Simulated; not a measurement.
Run report: Ti₂SeS, single-point calculation

Ti₂SeS (P6/mmm, 4 atoms in the cell), computed with DFT, PBE, plane waves, PAW, spin-polarised.

The structure was made by a generator, so it may or may not be a known phase. Figures and captions count atoms from 1; the log counts them from 0 in places.

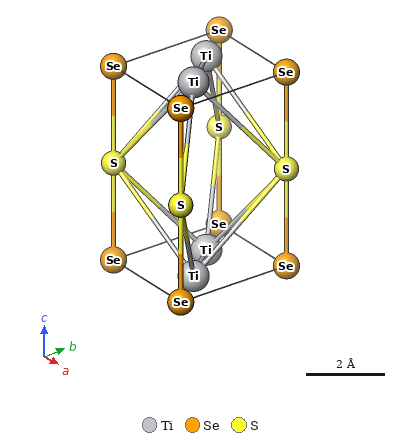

**Figure 1.** The structure (ball-and-stick view of the cell of the calculation, seen slightly off an axis).

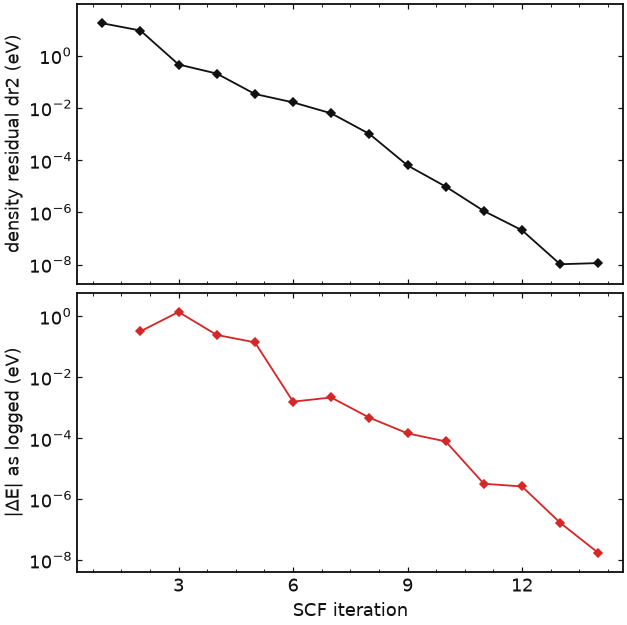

**Figure 2.** Convergence of the self-consistent field: density residual dr2 and size of the energy change against the SCF iteration. The residual falls almost steadily, with no more than small rises.

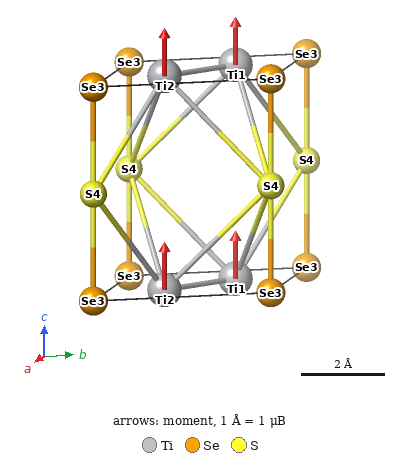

**Figure 3.** Magnetic moments of the sites as red arrows (ball-and-stick view of the cell of the calculation, seen slightly off an axis; atoms are numbered from 1 in the order of the input); small moments hardly show. The run is collinear, so the axis drawn is arbitrary. Site moments: Ti1, Ti2 (1.18 μB); S4 (0.06 μB). They are counted near the atoms and needn't add up to the moment of the cell.

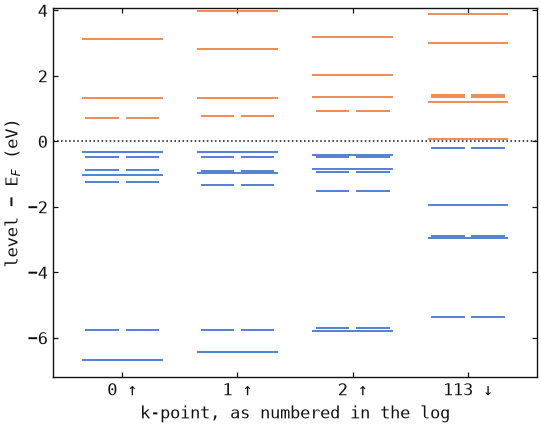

**Figure 4.** Kohn–Sham levels near the Fermi level (dotted) at the few k-points that the log prints; levels within 0.02 eV of each other stand side by side. The system is metallic on the full mesh.

The input and output of the run follow.

## The input
```yaml
crystal:
  lattice:
    - [4.5246954058, 0.0, 0.0]
    - [-2.2623477029, 3.9185011658, 0.0]
    - [0.0, 0.0, 5.2070146338]
  atoms:
    - { symbol: Ti, position: [0.3333333333, 0.6666666667, 0.0], spin: 3.0 }
    - { symbol: Ti, position: [0.6666666667, 0.3333333333, 0.0], spin: 3.0 }
    - { symbol: Se, position: [0.0, 0.0, 0.0], spin: 2.0 }
    - { symbol: S, position: [0.0, 0.0, 0.5], spin: 3.0 }
basis:
  ecutwfc: 420
  xc_grid: 4
kpoints:
  mp_grid: { grid: [12, 12, 10] }
hamiltonian:
  xc: pbe
scf:
  occupations: { method: gaussian, width: 0.1 }
output:
  forces: true
  eigenvalues: true
  stress: true
magnetization:
  spin_polarized: true
```

Launch command:
```bash
dft run input.yaml --threads 1 --pin off --max-ram 2560MiB --backend cpu --events-out ev --progress --plain --runs-dir out
```

## What the program printed
```
Warning: where an SCF of this run starts from atoms to list the orders of its open shells, Ti (sites 0, 1, from 0) starts with 2.00 μB on its 3d shell, in the place of the 3.00 μB that the deck gives it: its open shells can hold no more by Hund's first rule. To start from spheres of the given moment, type scf.initial_density.shell_occupations: []
Warning: where an SCF of this run starts from atoms to list the orders of its open shells, S (site 3, from 0) starts with 2.00 μB on its 3p shell, in the place of the 3.00 μB that the deck gives it: its open shells can hold no more by Hund's first rule. To start from spheres of the given moment, type scf.initial_density.shell_occupations: []
Engine: dft, x86_64-unknown-linux-gnu
Pseudopotentials: kind: paw
Pseudopotential: Ti, paw, valence charge 12, recommended cutoff 420 eV (normal), Ti.paw
Pseudopotential: Se, paw, valence charge 16, recommended cutoff 420 eV (normal), Se.paw
Pseudopotential: S, paw, valence charge 6, recommended cutoff 420 eV (normal), S.paw
Functional definition: PBE
  parameter kappa = 0.804
  parameter beta = 0.06672455060314922
  exchange = pbe_x(kappa = kappa, mu = beta*pi^2/3)
  correlation = pbe_c(beta = beta)
Crystal: 4 atoms, lattice volume = 92.320 Å³
Basis set: ecut = 420 eV, 1811 PW (Γ), exchange–correlation on 128×128×144 points (64 copies of the dense FFT grid, shifted against one another)
Bands: 35, of which v1, the nominal top of the filled ones, is band 23 counted from 1 (22 counted from 0)
Symmetry: 24 space group operations
Space group: P6/mmm (ITA 191), of the structure as read, at distance tolerance 4.5e-5 Å
Magnetic group: BNS 191.233 (UNI 1463), of the structure as read, at distance tolerance 4.5e-5 Å
k-points: 114 of 1440
Non-local potential: Ti, projectors of the file, l = 0: 3, l = 1: 2, l = 2: 3, l = 3: 1
Non-local potential: Se, projectors of the file, l = 0: 2, l = 1: 2, l = 2: 3, l = 3: 1
Non-local potential: S, projectors of the file, l = 0: 2, l = 1: 2, l = 2: 2
PAW form: soft (Blöchl's): semilocal exchange-correlation on the pseudo side does not see the compensation charge
PAW one-centre angular grid: Ti, 590 points (default); XC on 64 Gauss nodes
PAW one-centre angular grid: Se, 590 points (default); XC on 64 Gauss nodes
PAW one-centre angular grid: S, 110 points (default); XC on 64 Gauss nodes
Initial density: superposition of atomic densities (chi_scale 0.1, normalization cell, long waves kept (reshape's long-wave potential 0.01 eV rms))
Starting moments: Σ|m| = 11 μB on 4 of 4 sites
Initial wavefunctions: pseudopotential atomic-orbital guess
Functional: x = pbe(κ = 0.804, μ = 0.2195149727645171), c = pbe(β = 0.06672455060314922)
SCF iter   1: F=—  HF=-11369.052378 eV  |F-HF|=—  |Δ(HF+E_count)|=         —  Δρ=7.35e-2 (↑5.96e-2 ↓7.35e-2)  dr2=1.78e1  dr2_m=1.96e0  M=2.768 μB ∫|m|=2.779 μB  β_m=0.30  ethr=3.10e-3  ⟨swp⟩=6.2  Hψ=34522  notcnv=0  defer=3
Mixer restart at iter 1: flushing history
preconditioner: auto → Kerker (q_TF=auto, 2.429 Å⁻¹)  [metal: Δε(μ)=0.005 eV  Ē_g=7.099 eV  σ=0.100 eV  W_gap=0.03  n_scr=22 (ndim 8)  ℏωp=17.3 eV  f_vac=0.029  D(μ)=5.55/eV (n_scr^D=58)]
spin=Collinear: Kerker preconditioning applied to the charge; magnetization (m = ρ↑ − ρ↓) channel mixes plain (no charge-response kernel on spin).
SCF iter   2: F=—  HF=-11369.376848 eV  |F-HF|=—  |Δ(HF+E_count)|=   3.24e-1  Δρ=4.92e-2 (↑4.44e-2 ↓4.92e-2)  dr2=9.38e0  dr2_m=1.05e0  M=2.670 μB ∫|m|=2.677 μB  β_m=0.62  ethr=3.10e-3  ⟨swp⟩=3.3  Hψ=16511  notcnv=0  defer=841
SCF iter   3: F=—  HF=-11367.974515 eV  |F-HF|=—  |Δ(HF+E_count)|=    1.40e0  Δρ=8.22e-3 (↑8.22e-3 ↓7.50e-3)  dr2=4.67e-1  dr2_m=8.12e-3  M=2.737 μB ∫|m|=2.774 μB  β_m=0.70  ethr=3.10e-3  ⟨swp⟩=3.3  Hψ=16221  notcnv=0  defer=635
SCF iter   4: F=—  HF=-11368.221791 eV  |F-HF|=—  |Δ(HF+E_count)|=   2.47e-1  Δρ=8.77e-3 (↑5.16e-3 ↓8.77e-3)  dr2=2.10e-1  dr2_m=1.60e-2  M=3.008 μB ∫|m|=3.061 μB  β_m=0.85  ethr=1.02e-3  ⟨swp⟩=2.4  Hψ=12014  notcnv=0  defer=532
SCF iter   5: F=—  HF=-11368.363114 eV  |F-HF|=—  |Δ(HF+E_count)|=   1.41e-1  Δρ=3.83e-3 (↑2.52e-3 ↓3.83e-3)  dr2=3.46e-2  dr2_m=5.53e-3  M=3.195 μB ∫|m|=3.260 μB  β_m=0.93  ethr=4.56e-4  ⟨swp⟩=2.1  Hψ=12347  notcnv=0  defer=532
SCF iter   6: F=—  HF=-11368.361516 eV  |F-HF|=—  |Δ(HF+E_count)|=   1.60e-3  Δρ=2.17e-3 (↑2.17e-3 ↓1.23e-3)  dr2=1.65e-2  dr2_m=3.28e-4  M=3.330 μB ∫|m|=3.406 μB  β_m=0.88  ethr=7.52e-5  ⟨swp⟩=2.0  Hψ=16552  notcnv=0  defer=538
SCF iter   7: F=—  HF=-11368.363709 eV  |F-HF|=—  |Δ(HF+E_count)|=   2.19e-3  Δρ=1.05e-3 (↑5.97e-4 ↓1.05e-3)  dr2=6.28e-3  dr2_m=8.99e-5  M=3.347 μB ∫|m|=3.425 μB  β_m=0.93  ethr=3.58e-5  ⟨swp⟩=2.0  Hψ=14708  notcnv=0  defer=533
SCF iter   8: F=—  HF=-11368.364185 eV  |F-HF|=—  |Δ(HF+E_count)|=   4.76e-4  Δρ=3.69e-4 (↑2.50e-4 ↓3.69e-4)  dr2=1.02e-3  dr2_m=1.18e-5  M=3.352 μB ∫|m|=3.430 μB  β_m=0.97  ethr=1.37e-5  ⟨swp⟩=2.2  Hψ=10458  notcnv=0  defer=533
SCF iter   9: F=—  HF=-11368.364331 eV  |F-HF|=—  |Δ(HF+E_count)|=   1.46e-4  Δρ=1.11e-4 (↑9.87e-5 ↓1.11e-4)  dr2=6.31e-5  dr2_m=6.75e-7  M=3.357 μB ∫|m|=3.436 μB  β_m=0.98  ethr=2.22e-6  ⟨swp⟩=2.0  Hψ=9613  notcnv=0  defer=534
SCF iter  10: F=—  HF=-11368.364410 eV  |F-HF|=—  |Δ(HF+E_count)|=   7.91e-5  Δρ=8.06e-5 (↑8.06e-5 ↓5.67e-5)  dr2=9.76e-6  dr2_m=2.65e-6  M=3.355 μB ∫|m|=3.433 μB  β_m=0.99  ethr=1.37e-7  ⟨swp⟩=2.0  Hψ=9909  notcnv=0  defer=533
SCF iter  11: F=—  HF=-11368.364413 eV  |F-HF|=—  |Δ(HF+E_count)|=   3.24e-6  Δρ=2.17e-5 (↑2.17e-5 ↓1.99e-5)  dr2=1.13e-6  dr2_m=1.77e-7  M=3.352 μB ∫|m|=3.430 μB  β_m=1.00  ethr=2.12e-8  ⟨swp⟩=2.0  Hψ=10251  notcnv=0  defer=533
SCF iter  12: F=—  HF=-11368.364416 eV  |F-HF|=—  |Δ(HF+E_count)|=   2.64e-6  Δρ=1.09e-5 (↑1.09e-5 ↓8.74e-6)  dr2=2.07e-7  dr2_m=5.67e-8  M=3.352 μB ∫|m|=3.430 μB  β_m=1.00  ethr=2.46e-9  ⟨swp⟩=2.0  Hψ=12789  notcnv=0  defer=533
SCF iter  13: F=—  HF=-11368.364416 eV  |F-HF|=—  |Δ(HF+E_count)|=   1.70e-7  Δρ=3.23e-6 (↑2.34e-6 ↓3.23e-6)  dr2=1.03e-8  dr2_m=5.37e-9  M=3.351 μB ∫|m|=3.429 μB  β_m=1.00  ethr=4.49e-10  ⟨swp⟩=2.0  Hψ=10098  notcnv=0  defer=533
SCF iter  14: F=-11368.364416 eV  HF=-11368.364416 eV  |F-HF|=1.05e-8  |Δ(HF+E_count)|=   1.74e-8  Δρ=1.94e-6 (↑1.94e-6 ↓9.01e-7)  dr2=1.14e-8  dr2_m=4.04e-10  M=3.351 μB ∫|m|=3.429 μB  ethr=2.24e-11  ⟨swp⟩=8.1  Hψ=32459  notcnv=0
SCF 1 converged in 14 iterations: F = -11368.364416 eV  dr2 = 1.14e-8
  greatest PAW one-centre occupation: 1.000 electrons in one spin orbital (limit 2), on the Se atom at site 2 (counted from 0), in its partial waves of l = 2
SCF converged after 14 iterations
Magnetization: 3.3512 μB (24.6756 up, 21.3244 down)
Absolute magnetization: 3.4250 μB (∫|ρ↑−ρ↓|, with the PAW one-centre terms)
Spin contamination: 0.0410 ħ² per cell (⟨S²⟩ above its minimum at these occupations)
Per-site moments (μB) at R_I (Å): [(1.175432344713179, 1.0775878205963116), (1.1754323447131791, 1.0775878205963116), (-0.03128571671554944, 1.07394676822125), (0.06269667776336738, 1.07394676822125)]
Free energy (F): -11368.364416 eV
Harris-Foulkes:  -11368.364416 eV  (|F-HF|=1.05e-8)
Internal energy: -11368.346514 eV  (E = F + TS)
E sigma→0 (E₀):  -11368.355465 eV
Entropy (-TS):   -0.017903 eV (-4.476 meV/atom)
Fermi energy:    8.652297 eV
--- Per-component energies (eV) ---
  E_band       = -823.984127
  E_kinetic    = 774.473823
  E_local      = -5954.429862  (includes V_loc(G=0)·N_el)
  E_nonlocal   = -540.952951
  E_hartree    = 2730.961553
  E_xc         = -395.216495
  E_vxc        = -428.246426  (∫ρ·V_xc dr)
  E_paw        = -4612.538262  (= ΣΔE_a)
  E_vpaw       = -136.756371  (= ΣTr[D̂ρ^β])
  E_aug_tail   = -0.000365  (compensation charges beyond the density's cutoff)
  E_ewald      = -3370.643955
  E_smearing   = -0.017903  (= −TS)
  E_closure    = 0.000000  (closes the sum)
  Σ components = -11368.364416   (vs F -11368.364416, Δ=0.00e0)
--- Forces (eV/Å), atoms counted from 1 ---
  atom   1  Ti     0.00000000    -0.00000000     0.00000000
  atom   2  Ti     0.00000000     0.00000000     0.00000000
  atom   3  Se     0.00000000     0.00000000     0.00000000
  atom   4  S      0.00000000     0.00000000     0.00000000
  max |Σ_I F_I| component: 4.63e-18 eV/Å
--- Stress (GPa, compression-positive) ---
        3.135488      -0.000000       0.000000
        0.000000       3.135488       0.000000
        0.000000       0.000000       1.024364
  P = ⅓ Tr σ = 2.4318 GPa (24.318 kbar)
--- Band table (eV; the first three rows and the last of 228) ---
  k-point 0 ↑: bands = ["-48.9293", "-48.7195", "-40.7611", "-40.7263", "-40.7263", "-40.6400", "-40.6400", "-25.4178", "-25.4178", "-25.4040", "-25.2370", "-24.8128", "-24.8128", "-6.8608", "-2.7882", "1.9815", "2.8906", "2.8906", "7.4062", "7.4062", "7.6258", "7.7614", "7.7614", "8.1727", "8.1727", "8.3355", "9.3625", "9.3625", "9.9647", "11.7835", "12.7998", "12.7998", "12.9614", "12.9614", "13.0464"]
  k-point 1 ↑: bands = ["-48.9293", "-48.7195", "-40.7611", "-40.7263", "-40.7263", "-40.6400", "-40.6400", "-25.4178", "-25.4178", "-25.4040", "-25.2371", "-24.8128", "-24.8128", "-6.8324", "-2.9223", "2.2237", "2.9034", "2.9034", "7.3214", "7.3214", "7.6746", "7.7514", "7.7514", "8.1762", "8.1762", "8.3172", "9.4286", "9.4286", "9.9788", "11.4673", "12.6292", "12.7836", "12.7836", "13.0059", "13.0059"]
  k-point 2 ↑: bands = ["-48.9293", "-48.7195", "-40.7611", "-40.7263", "-40.7263", "-40.6400", "-40.6400", "-25.4178", "-25.4178", "-25.4041", "-25.2371", "-24.8128", "-24.8128", "-6.7528", "-3.2451", "2.8741", "2.9377", "2.9377", "7.1208", "7.1208", "7.7261", "7.7261", "7.8101", "8.1847", "8.1847", "8.2397", "9.5787", "9.5787", "10.0162", "10.6642", "11.8470", "12.7445", "12.7445", "13.1288", "13.1288"]
  k-point 113 ↓: bands = ["-47.7068", "-47.7068", "-40.7684", "-40.7317", "-40.7317", "-40.6457", "-40.6457", "-24.3561", "-24.2611", "-24.2611", "-23.9581", "-23.9581", "-23.5598", "-6.1438", "-3.7994", "3.2826", "3.2826", "5.7067", "5.7629", "5.7629", "6.7169", "8.4516", "8.4516", "8.7213", "9.8484", "10.0051", "10.0051", "10.0795", "10.0795", "11.6460", "12.5280", "13.8790", "13.8790", "15.5142", "16.2593"]
```

## Summary

```csv
quantity,value
outcome,converged
space group (tolerance 0.01 Å),P6/mmm (191)
electrons treated,46
free energy,−11368.3644 eV
Fermi energy,8.652 eV
gap on the k-point mesh,none (metallic)
net moment of the cell,3.35 μB
integrated absolute moment,3.42 μB
pressure,2.43 GPa
largest force (length of the vector),under 0.001 eV/Å
hardware,"1 thread of AMD EPYC (Zen 5), 32 GiB of memory available, shared host"
wall time,18 s
peak memory,0.92 GiB
```

## Remarks

Settings chosen away from the usual ones: basis.xc_grid set to 4; magnetization set to {"spin_polarized": true}.
